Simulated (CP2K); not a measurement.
# The O K edge of cyanoketene in the gas phase

The O K edge of one free molecule of cyanoketene (C₃HNO), computed by linear-response time-dependent DFT in CP2K (PBE with 45 % exact exchange, aug-cc-pVDZ basis) at a relaxed geometry; the core level is corrected by the GW2X method. Each line is drawn as a Gaussian of 0.4 eV full width. The dashed line marks the ionisation threshold.

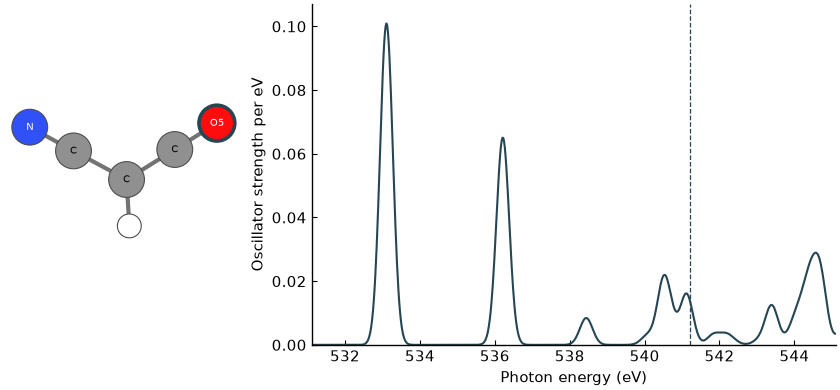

The first maximum lies at 533.1 eV, 8.1 eV below the threshold at 541.2 eV. Vibrations and relativity are left out; lines and thresholds can be off by up to about 3 eV. Past the threshold the finite basis replaces the continuum by separate lines, which shouldn't be read one by one.

Cost of the run (CP2K, core-level spectrum, PBEh(45%), all-electron, C3HNO, 6 atoms, basis aug-cc-pVDZ): 15 s of wall time on 2 threads of Arm Neoverse V1, shared host.
